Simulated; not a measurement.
The U³¹⁺ ion; electrons: [Kr] 4d10 4f14 5p1 (5p1/2: 1). Method: Dirac Kohn-Sham, PBE, spin-unpolarised, spherical densities, finite nucleus; computed with the in-house radial solver.

Wanted: the number of electrons inside radius r (solid) and the radial density 4πr²ρ (dashed).

The count levels off at 61 electrons. Half of them lie within 0.214 bohr, 90 % within 0.461 bohr and 99 % within 0.712 bohr. The radial density has minima at 0.0182, 0.0749 and 0.214 bohr, where the count stands at 2.1, 10.9 and 30.5; these part the shells that the density resolves.

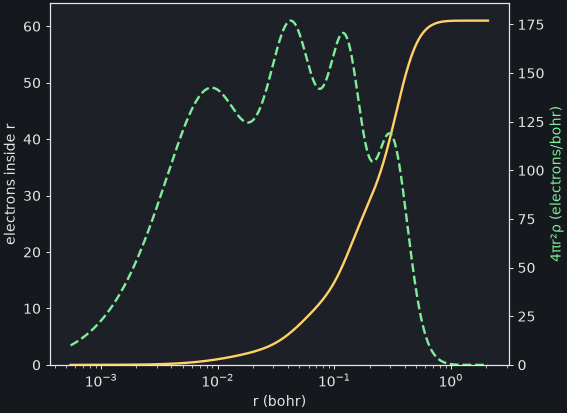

Cost: the run behind this took 0.13 s of wall time on one thread (processor not recorded).
